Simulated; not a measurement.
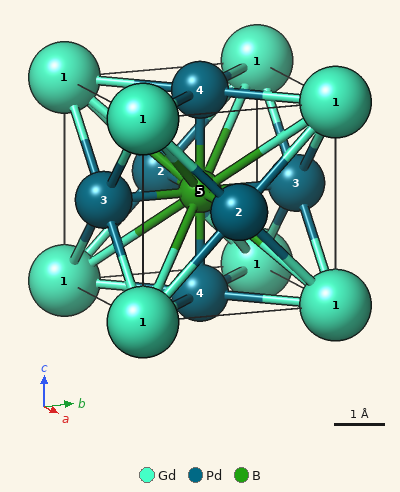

*The input geometry (ball-and-stick view of the cell of the calculation, seen slightly off an axis; atoms are numbered from 1 in the order of the input). An atom can appear more than once, as a periodic image.*

## Run report: GdPd₃B, single-point calculation

System: GdPd₃B (Pm-3m, 5 atoms in the cell).
Method: DFT PBEsol, scalar-relativistic, plane waves, PAW, spin-polarised.

The structure was built on a prototype by a generator; it need not be a known phase. Figures and captions count atoms from 1; the log counts them from 0 in places.

Input file
```yaml
crystal:
  lattice:
    - [4.15977605, 0.0, 0.0]
    - [0.0, 4.15977605, 0.0]
    - [0.0, 0.0, 4.15977605]
  atoms:
    - { symbol: Gd, position: [0.0, 0.0, 0.0], spin: 7.0 }
    - { symbol: Pd, position: [0.0, 0.5, 0.5] }
    - { symbol: Pd, position: [0.5, 0.0, 0.5] }
    - { symbol: Pd, position: [0.5, 0.5, 0.0] }
    - { symbol: B, position: [0.5, 0.5, 0.5] }
basis:
  ecutwfc: 420
kpoints:
  mp_grid: { grid: [4, 4, 4] }
hamiltonian:
  xc: pbesol
scf:
  occupations: { method: gaussian, width: 0.1 }
  lower_state_search: "off"
output:
  forces: true
  stress: true
  eigenvalues: true
  populations: true
  hubbard: { sites: [{ species: Gd, l: f }] }
magnetization:
  spin_polarized: true
```

Hardware: 8 threads of AMD EPYC (Zen 5), 32 GiB of memory available, shared host.

Launched with:
```bash
dft run input.yaml --threads 8 --pin off --max-ram 14336MiB --backend cpu --events-out ev --progress --plain --runs-dir out
```

Log
```
Gd: projections on atomic orbitals take those of the free atom [Kr 4d10] 4f7 5s2 5p6 5d1 6s2, of charge +0.00 (hamiltonian.pseudopotentials.projection_atoms); the dataset's partial waves leave at most 2.5e-4 of an orbital's norm unspanned inside its sphere
Engine: dft, x86_64-unknown-linux-gnu
Pseudopotentials: kind: paw
Pseudopotential: Gd, paw, valence charge 18, recommended cutoff 420 eV (normal), Gd.paw
Pseudopotential: Pd, paw, valence charge 18, recommended cutoff 420 eV (normal), Pd.paw
Pseudopotential: B, paw, valence charge 3, recommended cutoff 420 eV (normal), B.paw
Functional definition: PBEsol
  exchange = pbesol_x
  correlation = pbesol_c
Crystal: 5 atoms, lattice volume = 71.980 Å³
Basis set: ecut = 420 eV, 1365 PW (Γ), exchange–correlation on 60×60×60 points (8 copies of the dense FFT grid, shifted against one another)
Bands: 50, of which v1, the nominal top of the filled ones, is band 38 counted from 1 (37 counted from 0)
Symmetry: 48 space group operations
Space group: Pm-3m (ITA 221), of the structure as read, at distance tolerance 4.2e-5 Å
Magnetic group: BNS 221.92 (UNI 1594), of the structure as read, at distance tolerance 4.2e-5 Å
k-points: 10 of 64
Non-local potential: Gd, projectors of the file, l = 0: 3, l = 1: 2, l = 2: 2, l = 3: 3
Non-local potential: Pd, projectors of the file, l = 0: 2, l = 1: 2, l = 2: 2, l = 3: 1
Non-local potential: B, projectors of the file, l = 0: 2, l = 1: 2, l = 2: 1
PAW form: soft (Blöchl's): semilocal exchange-correlation on the pseudo side does not see the compensation charge
PAW frozen core: Gd, regenerated for the run's functional, and the local potential with it (the file was generated under x = pbe(κ = 0.804, μ = 0.2195149727645171), c = pbe(β = 0.06672455060314922))
PAW frozen core: Pd, regenerated for the run's functional, and the local potential with it (the file was generated under x = pbe(κ = 0.804, μ = 0.2195149727645171), c = pbe(β = 0.06672455060314922))
PAW frozen core: B, regenerated for the run's functional, and the local potential with it (the file was generated under x = pbe(κ = 0.804, μ = 0.2195149727645171), c = pbe(β = 0.06672455060314922))
PAW one-centre angular grid: Gd, 590 points (default); XC on 64 Gauss nodes
PAW one-centre angular grid: Pd, 590 points (default); XC on 64 Gauss nodes
PAW one-centre angular grid: B, 110 points (default); XC on 64 Gauss nodes
Initial density: superposition of atomic densities (chi_scale 0.1, normalization cell, long waves kept (reshape's long-wave potential 0.00 eV rms))
Starting moments: Σ|m| = 7 μB on 1 of 5 sites
Initial wavefunctions: pseudopotential atomic-orbital guess
Functional: x = pbesol(κ = 0.804, μ = 0.12345679012345678), c = pbesol(β = 0.046)
SCF iter   1: F=—  HF=-30147.871246 eV  |F-HF|=—  |Δ(HF+E_count)|=         —  Δρ=6.06e-1 (↑3.09e-1 ↓6.06e-1)  dr2=8.25e2  dr2_m=2.55e1  M=0.620 μB ∫|m|=1.256 μB  β_m=0.02  ethr=3.10e-3  ⟨swp⟩=6.2  Hψ=3284  notcnv=0  defer=1
Mixer restart at iter 1: flushing history
preconditioner: auto → Kerker (q_TF=auto, 2.747 Å⁻¹)  [metal: Δε(μ)=0.030 eV  Ē_g=9.660 eV  σ=0.100 eV  W_gap=0.17  n_scr=26 (ndim 8)  ℏωp=30.6 eV  f_vac=0.000  D(μ)=5.62/eV (n_scr^D=80)]
spin=Collinear: Kerker preconditioning applied to the charge; magnetization (m = ρ↑ − ρ↓) channel mixes plain (no charge-response kernel on spin).
SCF iter   2: F=—  HF=-30131.167649 eV  |F-HF|=—  |Δ(HF+E_count)|=    1.67e1  Δρ=5.64e-1 (↑2.85e-1 ↓5.64e-1)  dr2=7.14e2  dr2_m=2.22e1  M=0.918 μB ∫|m|=1.153 μB  β_m=0.03  ethr=3.10e-3  ⟨swp⟩=2.3  Hψ=1704  notcnv=0  defer=74
Mixer restart at iter 2: flushing history
SCF iter   3: F=—  HF=-30118.040429 eV  |F-HF|=—  |Δ(HF+E_count)|=    1.31e1  Δρ=3.31e-1 (↑2.42e-1 ↓3.31e-1)  dr2=3.52e2  dr2_m=4.16e0  M=3.056 μB ∫|m|=3.161 μB  β_m=0.04  ethr=3.10e-3  ⟨swp⟩=2.3  Hψ=1581  notcnv=0  defer=77
Mixer restart at iter 3: flushing history
SCF iter   4: F=—  HF=-30111.441257 eV  |F-HF|=—  |Δ(HF+E_count)|=    6.60e0  Δρ=2.03e-1 (↑1.79e-1 ↓2.03e-1)  dr2=5.72e1  dr2_m=1.50e1  M=7.065 μB ∫|m|=7.228 μB  β_m=0.32  ethr=3.10e-3  ⟨swp⟩=2.6  Hψ=1548  notcnv=0  defer=82
Mixer restart at iter 4: flushing history
SCF iter   5: F=—  HF=-30107.282314 eV  |F-HF|=—  |Δ(HF+E_count)|=    4.16e0  Δρ=1.71e-1 (↑1.31e-1 ↓1.71e-1)  dr2=3.13e1  dr2_m=9.77e0  M=7.195 μB ∫|m|=7.290 μB  β_m=0.18  ethr=3.10e-3  ⟨swp⟩=2.6  Hψ=1895  notcnv=0  defer=57
Mixer restart at iter 5: flushing history
SCF iter   6: F=—  HF=-30105.662318 eV  |F-HF|=—  |Δ(HF+E_count)|=    1.62e0  Δρ=1.44e-1 (↑1.12e-1 ↓1.44e-1)  dr2=2.54e1  dr2_m=6.65e0  M=7.117 μB ∫|m|=7.192 μB  β_m=0.32  ethr=3.10e-3  ⟨swp⟩=2.0  Hψ=1078  notcnv=0  defer=57
Mixer restart at iter 6: flushing history
SCF iter   7: F=—  HF=-30103.471242 eV  |F-HF|=—  |Δ(HF+E_count)|=    2.19e0  Δρ=1.10e-1 (↑8.42e-2 ↓1.10e-1)  dr2=1.68e1  dr2_m=3.44e0  M=7.106 μB ∫|m|=7.155 μB  β_m=0.52  ethr=3.10e-3  ⟨swp⟩=2.4  Hψ=1484  notcnv=0  defer=59
Mixer restart at iter 7: flushing history
SCF iter   8: F=—  HF=-30101.444003 eV  |F-HF|=—  |Δ(HF+E_count)|=    2.03e0  Δρ=7.16e-2 (↑5.07e-2 ↓7.16e-2)  dr2=7.92e0  dr2_m=1.14e0  M=7.139 μB ∫|m|=7.166 μB  β_m=0.77  ethr=3.10e-3  ⟨swp⟩=2.4  Hψ=1565  notcnv=0  defer=63
Mixer restart at iter 8: flushing history
SCF iter   9: F=—  HF=-30100.800149 eV  |F-HF|=—  |Δ(HF+E_count)|=   6.44e-1  Δρ=3.76e-2 (↑2.64e-2 ↓3.76e-2)  dr2=2.68e0  dr2_m=1.61e-1  M=7.118 μB ∫|m|=7.134 μB  β_m=0.30  ethr=3.10e-3  ⟨swp⟩=2.4  Hψ=1525  notcnv=0  defer=61
Mixer restart at iter 9: flushing history
spin-set hold released at iteration 9 (site moments contracting): the magnetisation degrees of freedom join the quasi-Newton model from the next iteration; the mixer history was flushed
SCF iter  10: F=—  HF=-30101.929870 eV  |F-HF|=—  |Δ(HF+E_count)|=    1.13e0  Δρ=2.94e-2 (↑1.69e-2 ↓2.94e-2)  dr2=7.88e-1  dr2_m=1.53e-1  M=7.140 μB ∫|m|=7.155 μB  β_m=0.65  ethr=3.10e-3  ⟨swp⟩=2.1  Hψ=1412  notcnv=0  defer=58
SCF iter  11: F=—  HF=-30103.443707 eV  |F-HF|=—  |Δ(HF+E_count)|=    1.51e0  Δρ=8.69e-3 (↑8.69e-3 ↓8.64e-3)  dr2=2.24e-1  dr2_m=6.86e-4  M=7.137 μB ∫|m|=7.148 μB  β_m=0.62  ethr=1.05e-3  ⟨swp⟩=2.1  Hψ=1931  notcnv=0  defer=61
SCF iter  12: F=—  HF=-30103.386516 eV  |F-HF|=—  |Δ(HF+E_count)|=   5.72e-2  Δρ=3.25e-3 (↑3.25e-3 ↓3.23e-3)  dr2=3.26e-2  dr2_m=7.23e-5  M=7.145 μB ∫|m|=7.156 μB  β_m=0.62  ethr=2.99e-4  ⟨swp⟩=2.1  Hψ=1594  notcnv=0  defer=61
SCF iter  13: F=—  HF=-30103.382470 eV  |F-HF|=—  |Δ(HF+E_count)|=   4.05e-3  Δρ=1.65e-3 (↑8.96e-4 ↓1.65e-3)  dr2=2.94e-3  dr2_m=4.49e-4  M=7.119 μB ∫|m|=7.128 μB  β_m=0.57  ethr=4.35e-5  ⟨swp⟩=2.1  Hψ=1669  notcnv=0  defer=63
SCF iter  14: F=—  HF=-30103.380800 eV  |F-HF|=—  |Δ(HF+E_count)|=   1.67e-3  Δρ=5.73e-4 (↑5.57e-4 ↓5.73e-4)  dr2=8.51e-4  dr2_m=3.45e-5  M=7.122 μB ∫|m|=7.131 μB  β_m=0.79  ethr=3.93e-6  ⟨swp⟩=2.0  Hψ=1601  notcnv=0  defer=63
SCF iter  15: F=—  HF=-30103.381077 eV  |F-HF|=—  |Δ(HF+E_count)|=   2.77e-4  Δρ=7.31e-4 (↑1.97e-4 ↓7.31e-4)  dr2=5.30e-4  dr2_m=8.70e-5  M=7.116 μB ∫|m|=7.124 μB  β_m=0.87  ethr=1.13e-6  ⟨swp⟩=2.0  Hψ=1566  notcnv=0  defer=63
SCF iter  16: F=—  HF=-30103.381044 eV  |F-HF|=—  |Δ(HF+E_count)|=   3.26e-5  Δρ=1.32e-4 (↑5.54e-5 ↓1.32e-4)  dr2=4.00e-5  dr2_m=2.33e-6  M=7.116 μB ∫|m|=7.125 μB  β_m=0.93  ethr=7.07e-7  ⟨swp⟩=2.0  Hψ=1192  notcnv=0  defer=63
SCF iter  17: F=—  HF=-30103.381077 eV  |F-HF|=—  |Δ(HF+E_count)|=   3.23e-5  Δρ=2.71e-5 (↑1.73e-5 ↓2.71e-5)  dr2=2.37e-6  dr2_m=5.25e-8  M=7.117 μB ∫|m|=7.125 μB  β_m=0.97  ethr=5.33e-8  ⟨swp⟩=1.9  Hψ=1253  notcnv=0  defer=63
SCF iter  18: F=—  HF=-30103.381076 eV  |F-HF|=—  |Δ(HF+E_count)|=   2.99e-7  Δρ=7.91e-6 (↑3.57e-6 ↓7.91e-6)  dr2=1.05e-7  dr2_m=7.03e-9  M=7.117 μB ∫|m|=7.125 μB  β_m=0.98  ethr=3.17e-9  ⟨swp⟩=2.1  Hψ=1463  notcnv=0  defer=63
SCF iter  19: F=-30103.381076 eV  HF=-30103.381076 eV  |F-HF|=1.89e-10  |Δ(HF+E_count)|=   1.69e-8  Δρ=6.03e-7 (↑5.87e-7 ↓6.03e-7)  dr2=8.42e-10  dr2_m=3.76e-12  M=7.117 μB ∫|m|=7.125 μB  ethr=1.33e-10  ⟨swp⟩=10.8  Hψ=3973  notcnv=0
SCF 1 converged in 19 iterations: F = -30103.381076 eV  dr2 = 8.42e-10
  greatest PAW one-centre occupation: 0.999 electrons in one spin orbital (limit 2), on the Gd atom at site 0 (counted from 0), in its partial waves of l = 0
```

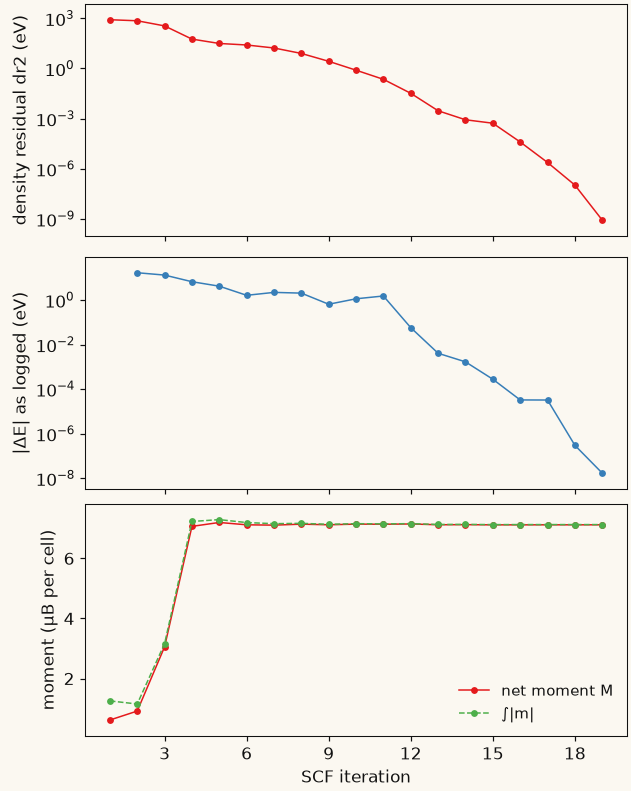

*Convergence of the self-consistent field: density residual dr2, size of the energy change and magnetic moment against the SCF iteration.*

The residual falls at every step. The net moment goes from 0.6 to 7.1 μB per cell.

```
SCF converged after 19 iterations
Magnetization: 7.1171 μB (41.0585 up, 33.9415 down)
Absolute magnetization: 7.1274 μB (∫|ρ↑−ρ↓|, with the PAW one-centre terms)
Spin contamination: 0.0367 ħ² per cell (⟨S²⟩ above its minimum at these occupations)
Per-site moments (μB) at R_I (Å): [(6.912314563110158, 1.2133299144336112), (0.018761296831265057, 0.8579538103125), (0.018761296831265106, 0.8579538103125), (0.018761296831264818, 0.8579538103125), (0.006030640455226448, 0.8579538103125)]
Free energy (F): -30103.381076 eV
Harris-Foulkes:  -30103.381076 eV  (|F-HF|=1.89e-10)
Internal energy: -30103.363889 eV  (E = F + TS)
E sigma→0 (E₀):  -30103.372482 eV
Entropy (-TS):   -0.017188 eV (-3.438 meV/atom)
Fermi energy:    19.825825 eV
--- Per-component energies (eV) ---
  E_band       = -342.001949
  E_kinetic    = 2005.183092
  E_local      = -7298.531040  (includes V_loc(G=0)·N_el)
  E_nonlocal   = 960.341881
  E_hartree    = 3012.167663
  E_xc         = -773.280308
  E_vxc        = -932.783527  (∫ρ·V_xc dr)
  E_paw        = -17478.430703  (= ΣΔE_a)
  E_vpaw       = -1100.549060  (= ΣTr[D̂ρ^β])
  E_aug_tail   = 0.000682  (compensation charges beyond the density's cutoff)
  E_ewald      = -10532.398610
  E_core_change = 1.583454  (= ΣΔE_core)
  E_smearing   = -0.017188  (= −TS)
  E_closure    = 0.000000  (closes the sum)
  Σ components = -30103.381076   (vs F -30103.381076, Δ=0.00e0)
--- Forces (eV/Å), atoms counted from 1 ---
  atom   1  Gd     0.00000000    -0.00000000     0.00000000
  atom   2  Pd     0.00000000     0.00000000     0.00000000
  atom   3  Pd     0.00000000    -0.00000000     0.00000000
  atom   4  Pd     0.00000000    -0.00000000     0.00000000
  atom   5  B      0.00000000    -0.00000000     0.00000000
  max |Σ_I F_I| component: 3.38e-28 eV/Å
--- Stress (GPa, compression-positive) ---
       15.266692      -0.000000       0.000000
        0.000000      15.266692       0.000000
        0.000000       0.000000      15.266692
  P = ⅓ Tr σ = 15.2667 GPa (152.667 kbar)
--- Band table (eV; the first three rows and the last of 20) ---
  k-point 0 ↑: bands = ["-65.4963", "-65.4731", "-65.4731", "-31.4799", "-31.4799", "-31.4799", "-31.1419", "-31.1419", "-31.1419", "-31.1373", "-31.1373", "-31.1373", "-25.1453", "-2.6211", "-2.6211", "-2.6211", "8.7210", "13.3038", "13.9923", "13.9923", "13.9923", "14.0377", "14.0377", "15.4054", "15.4054", "15.4054", "15.4100", "15.4100", "15.4100", "15.4119", "16.1924", "16.1924", "16.1924", "16.6509", "16.6509", "17.9724", "18.0412", "18.0412", "18.0412", "18.1538", "18.1538", "18.1538", "21.8351", "21.8351", "24.6339", "24.6339", "24.6339", "26.4015", "26.9550", "26.9550"]
  k-point 1 ↑: bands = ["-65.4933", "-65.4761", "-65.4731", "-31.4758", "-31.4758", "-31.4717", "-31.1517", "-31.1442", "-31.1442", "-31.1390", "-31.1390", "-31.1379", "-25.1410", "-2.6983", "-2.6281", "-2.6281", "9.1770", "13.8268", "14.1473", "14.2413", "14.2413", "14.3802", "14.4611", "14.9896", "15.3544", "15.3544", "15.3780", "15.3855", "15.3855", "15.4319", "15.4588", "15.9667", "16.3083", "16.3083", "16.7057", "16.7057", "16.7077", "17.6403", "17.6783", "18.0420", "19.6513", "19.6513", "21.6421", "22.6928", "23.1449", "23.1449", "24.4833", "25.9637", "26.4874", "26.7355"]
  k-point 2 ↑: bands = ["-65.4885", "-65.4809", "-65.4731", "-31.4717", "-31.4717", "-31.4630", "-31.1621", "-31.1479", "-31.1479", "-31.1395", "-31.1395", "-31.1385", "-25.1366", "-2.7737", "-2.6351", "-2.6351", "9.8220", "13.4769", "14.3429", "14.7219", "14.7386", "14.7386", "14.7430", "15.1442", "15.1442", "15.1537", "15.2524", "15.3306", "15.3306", "15.5030", "15.5563", "15.5960", "15.7395", "15.7395", "16.7266", "16.8188", "16.8934", "16.8934", "17.1585", "18.0429", "20.0650", "20.0650", "21.4083", "22.5314", "22.5314", "23.0593", "24.3483", "25.5080", "25.8341", "26.2319"]
  k-point 9 ↓: bands = ["-65.4636", "-65.4636", "-65.4636", "-31.5774", "-31.3799", "-31.3799", "-31.1909", "-31.1909", "-31.1909", "-31.0716", "-31.0716", "-31.0716", "-22.1090", "-0.5437", "-0.5437", "-0.5437", "12.1872", "12.1872", "12.1872", "12.8901", "14.5739", "15.3303", "15.3303", "15.3303", "15.7103", "15.7103", "15.7103", "16.6900", "16.6900", "17.8973", "17.8973", "17.8973", "20.3193", "20.3193", "20.3193", "20.3471", "20.3471", "20.3471", "20.5274", "20.5274", "20.5274", "20.5544", "21.0685", "21.0685", "21.0685", "25.4021", "25.4021", "27.0356", "27.0356", "27.0356"]
--- Löwdin populations: 5 sites ---
  site symbol       q [e]    m [muB]
     0     Gd     18.3825     7.0094
     1     Pd     17.1452     0.0182
     2     Pd     17.1452     0.0182
     3     Pd     17.1452     0.0182
     4      B      4.5970     0.0316
  spilling = 0.007798 (of n_electrons = 75.000000)
--- Occupation matrices: 1 shell (Löwdin-built; ε = 2.00e-2, provisional) ---
  Gd0 f_4F: site group Oh (m-3m)
  Gd0 f_4F up     Tr n = 6.9964  λ = 0.999 0.999 0.999 1.000 1.000 1.000 1.000  [7× z3 0.14 (T1u 0.43) T1u(0.43)]
  Gd0 f_4F dn     Tr n = 0.1553  λ = 0.007 0.017 0.017 0.017 0.032 0.032 0.032  [7× z3 0.14 (T1u 0.43) T1u(0.43)]
  Tr n, λ and their labels are of the run-group-symmetrised matrices; stabiliser: 48 of 96 elements of G0×{1,Θ} (closed), max defect 4.0e-15 at τ = 4.2e-3
```

File populations.tsv
```
# site	symbol	l	j	q_up	q_dn
# orbitals = lowdin
# n_electrons = 75.000000
# spilling = 0.007798
# projection_atom_Gd: [Kr 4d10] 4f7 5s2 5p6 5d1 6s2
0	Gd	0_5S	-	0.990799	0.992384
0	Gd	0_6S	-	0.500386	0.488119
0	Gd	1_5P	-	2.996572	2.991738
0	Gd	2_5D	-	1.211804	1.058994
0	Gd	3_4F	-	6.996377	0.155347
1	Pd	0_4S	-	0.993438	0.992758
1	Pd	1_4P	-	2.990837	2.990268
1	Pd	2_4D	-	4.597463	4.580466
2	Pd	0_4S	-	0.993438	0.992758
2	Pd	1_4P	-	2.990837	2.990268
2	Pd	2_4D	-	4.597463	4.580466
3	Pd	0_4S	-	0.993438	0.992758
3	Pd	1_4P	-	2.990837	2.990268
3	Pd	2_4D	-	4.597463	4.580466
4	B	0_2S	-	0.688777	0.693462
4	B	1_2P	-	1.625505	1.589225
```

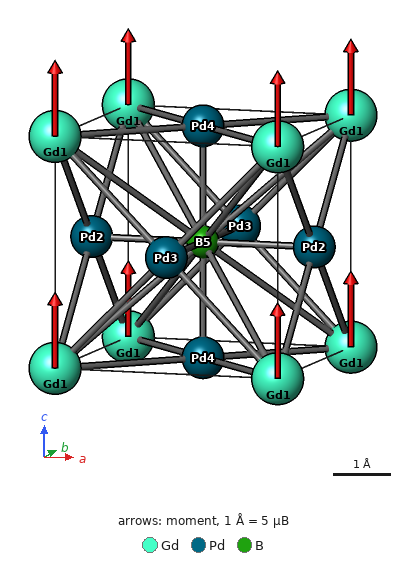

*Magnetic moments of the sites as red arrows (ball-and-stick view of the cell of the calculation, seen slightly off an axis; atoms are numbered from 1 in the order of the input); small moments hardly show. The run is collinear, so the axis drawn is arbitrary.*

Site moments: Gd1 (6.91 μB). They are counted near the atoms and needn't add up to the moment of the cell.

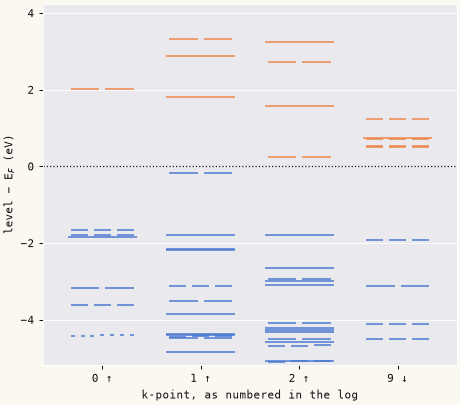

*Kohn–Sham levels near the Fermi level (dotted) at the few k-points that the log prints; levels within 0.02 eV of each other stand side by side.*

The system is metallic on the full mesh.

Summary

- outcome: converged
- space group (tolerance 0.01 Å): Pm-3m (221)
- electrons treated: 75
- free energy: −30103.3811 eV
- Fermi energy: 19.826 eV
- gap on the k-point mesh: none (metallic)
- net moment of the cell: 7.12 μB
- integrated absolute moment: 7.13 μB
- pressure: 15.27 GPa
- largest force (length of the vector): under 0.001 eV/Å
- wall time: 0.78 s (CPU time 4.1 s)
- peak memory: 0.53 GiB

Remarks

The electronic state found may not be the lowest one. The cell is under a pressure of 15.3 GPa at this level, so it is not at its equilibrium volume.
